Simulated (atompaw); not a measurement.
## Pseudopotential generation for Br

- system: bromine (Br, Z = 35), core [Ne], reference valence 3s2 3p6 3d10 4s2 4p5, valence charge 25.
- method: PAW (atompaw) potential, PBEsol, scalar-relativistic, made with atompaw 4.2.0.5

### The input
```
Br 35
GGA-PBESOL scalarrelativistic loggrid 1500 logderivrange -19 5 601
4 4 3 0 0 0
4 1 5
0 0 0
c
c
v
v
c
v
v
v
2
1.15 1.05 1.05 0.90
n
n
y
-1.42
n
custom polynom vanderbiltortho sinc
3 0 troulliermartins
0.85
1.00
0.90
1.15
1.15
1.15
```

The lines that ask for output files, and the closing END, are left off the end of the input.

Run as:
```bash
atompaw < Br.input > Br.log
```

### Output
```
 Completed calculations for Br (AE)

 Exchange-correlation type: GGA, Perdew-Burke-Ernzerhof modified (PBEsol)

 Radial integration grid is logarithmic
 r0 =   2.4221331E-04 h =   8.4774659E-03   n =      1500 rmax =   8.0000000E+01

 Scalar relativistic calculation

 AEatom converged in  34 iterations
   nz     =  35.00
   delta  =       4.401540020293E-16

 All Electron Orbital energies:
  n  l      occupancy      energy
  1  0      2.0000000E+00 -9.7812053E+02
  2  0      2.0000000E+00 -1.2728656E+02
  3  0      2.0000000E+00 -1.7465642E+01
  4  0      2.0000000E+00 -1.4798116E+00
  2  1      6.0000000E+00 -1.1229539E+02
  3  1      6.0000000E+00 -1.2734090E+01
  4  1      5.0000000E+00 -5.7735084E-01
  3  2      1.0000000E+01 -4.9032821E+00

 Total energy
   Total                    :    -5209.37859414551531

 ---
 Completed calculations for Br (SC)

 Exchange-correlation type: GGA, Perdew-Burke-Ernzerhof modified (PBEsol)

 Radial integration grid is logarithmic
 r0 =   2.4221331E-04 h =   8.4774659E-03   n =      1500 rmax =   8.0000000E+01

 Scalar relativistic calculation

 SCatom converged in   4 iterations
   nz     =  35.00
   delta  =       2.798639998708E-17

 Valence Electron Orbital energies:
  n  l      occupancy      energy
   3  0      2.0000000E+00 -1.7465642E+01
   4  0      2.0000000E+00 -1.4798116E+00
   3  1      6.0000000E+00 -1.2734090E+01
   4  1      5.0000000E+00 -5.7735084E-01
   3  2      1.0000000E+01 -4.9032821E+00

 Total energy
   Total                    :    -5209.37859413405204
   Valence                  :     -943.95653081386411

 PAW parameters:
       lmax =            2
         rc =    1.1538299485541457
        irc =         1000
   rc_shape =    1.0510757422714900
    rc_vloc =    1.0510757422714900
    rc_core =   0.90229097666838787
   Vloc: Norm-conserving Troullier-Martins with l= 3;e=   0.0000E+00
   Projector type: polynomial pseudization + Vanderbilt ortho.
   Sinc^2 compensation charge shape zeroed at   1.0511E+00

 Number of basis functions     6
 No.   n  nodes  l      Energy         Cp coeff         Occ
  1    3    2    0   -0.1746564E+02  0.3773244E+00  0.2000000E+01
  2    4    3    0   -0.1479812E+01  0.4003882E+01  0.2000000E+01
  3    3    1    1   -0.1273409E+02  0.2027443E+01  0.6000000E+01
  4    4    2    1   -0.5773508E+00 -0.7291931E+01  0.5000000E+01
  5    3    0    2   -0.4903282E+01 -0.1239484E+01  0.1000000E+02
  6  999    1    2   -0.1420000E+01 -0.3298025E+01  0.0000000E+00

 Eigenvalues of overlap operator (in the basis of projectors):
    1        5.95191546E-01
    2        9.30689501E-01
    3        4.31332433E+00
    4        5.86149990E+01
    5        9.64820563E+02
    6        2.38943717E+05

 Orbital leakage outside PAW augmentation regions
   orb  is_core?  %out_of_sphere
   1 0    T          -0.00
   2 0    T           0.00
   3 0    F           0.98
   4 0    F          82.11
   2 1    T           0.00
   3 1    F           1.70
   4 1    F          90.80
   3 2    F           4.76

 Summary of PAW energies
   Total valence energy     :   -943.95113295247188
   Smooth energy            :    138.99398564272499
   One center               :  -1082.94511859519685
   Smooth kinetic           :    157.05615351672631
   Vloc energy              :    -68.12527894902993
   Smooth exch-corr         :    -29.73228206506848
   One-center xc            :   -150.94660603443586
```

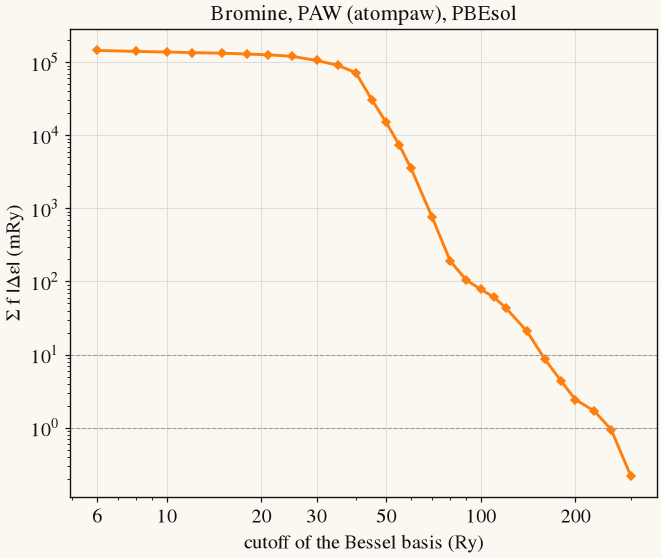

Figure 1. The pseudo-atom Hamiltonian at the reference potential is diagonalised in spherical Bessel functions (20 bohr box) up to the cutoff. Curve: occupation-weighted sum of the valence levels' distances from their values at 400 Ry.

- Error at 200 Ry: about 2.4 mRy.
- Cutoffs for 10 and 1 mRy in the occupation-weighted sum of levels: 160 Ry and 260 Ry, on the ladder of cutoffs that was run.

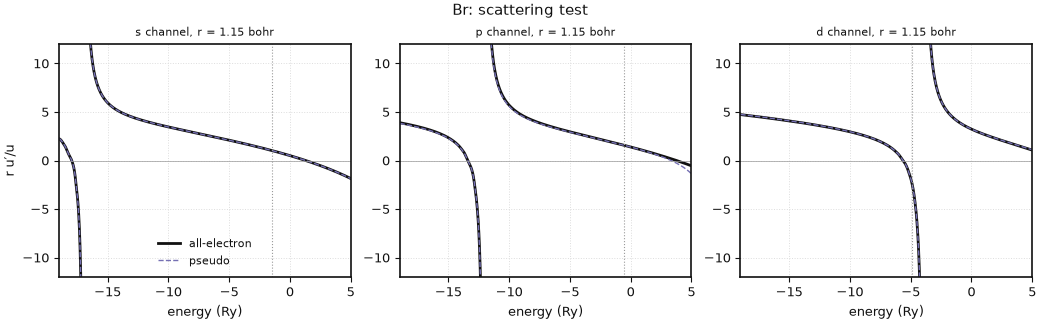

Figure 2. Logarithmic derivatives r u′/u at the test radius against energy, all-electron atom (solid) and pseudo-atom (dashed). Here u = r R(r). The dotted line marks the reference energy of the channel.

- Ghost states: the plot shows none: pseudo and all-electron curves have the same branches in all channels drawn. The separate test gives: no ghost state below the valence levels in the s, p, d, f channels.
- Zeros of the logarithmic derivative: s: all-electron -17.9 and 1.3 Ry, pseudo -17.9 and 1.3 Ry; p: all-electron -13.4 and 3.8 Ry, pseudo -13.4 and 3.3 Ry; d: all-electron -5.6 Ry, pseudo -5.6 Ry.
- Poles, where the radial function vanishes at the test radius: s: all-electron at -16.9 Ry, pseudo at -16.9 Ry; p: all-electron at -12.0 Ry, pseudo at -12.0 Ry; d: all-electron at -3.9 Ry, pseudo at -3.9 Ry.

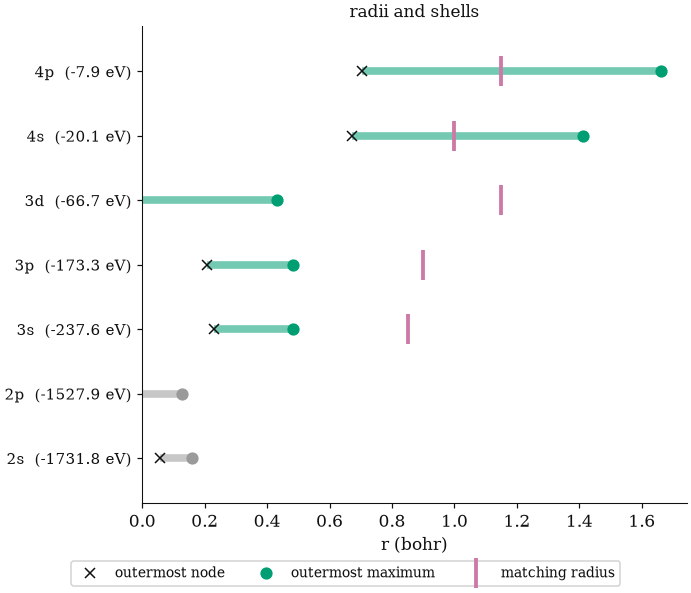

Figure 3. Outer shells of the all-electron reference atom: each bar runs from the outermost node (or the nucleus) to the outermost maximum of u(r); the tick is the radius chosen for the pseudo-wave. Shells without a tick have no pseudo-wave of their own. Levels, nodes and maxima are from ld1.x, scalar-relativistic.

- Radii against the shells: 3s: 0.85 bohr, outside the maximum; 3p: 0.90 bohr, outside the maximum; 3d: 1.15 bohr, outside the maximum; 4s: 1.00 bohr, between node and maximum; 4p: 1.15 bohr, between node and maximum.

### Summary

- outcome: generated
- cutoffs needed: 160 Ry and 260 Ry (the cutoffs, on a coarse ladder, from which the occupation-weighted sum of valence levels, in a spherical-Bessel basis at the reference potential, stays within 10 and 1 mRy of its value at 400 Ry); ghost states and empty shells don't enter this sum
- ghost test: no ghost state below the valence levels in the s, p, d, f channels (spherical-Bessel basis up to 400 Ry, 20 bohr box)
- lowest eigenvalue of the overlap operator S in a Bessel basis (separate test): 0.65 (p channel)
- overlap eigenvalues printed by atompaw (projector basis): 0.595, 0.931, 4.31, 58.6, 965, 2.39e+05
- share of each valence orbital outside the PAW sphere: 3s 1 %, 4s 82 %, 3p 2 %, 4p 91 %, 3d 5 %
- range over which the phases arctan(r u′/u) at the test radius agree within 0.05 rad (a looser test near the poles than one of phase shifts): s: over the whole range computed; p: up to about 2.2 Ry; d: over the whole range computed
- valence energy, all-electron and PAW: −943.9565 and −943.9511 Ry
- hardware: 1 CPU thread, shared host
- wall time: 7 s

### Remarks

The largest overlap eigenvalue is huge, which shows projectors of very large norm; these can arise where the partial waves of a channel are much alike inside the sphere. The PAW valence energy misses the all-electron one by 5 mRy, where the two should agree.
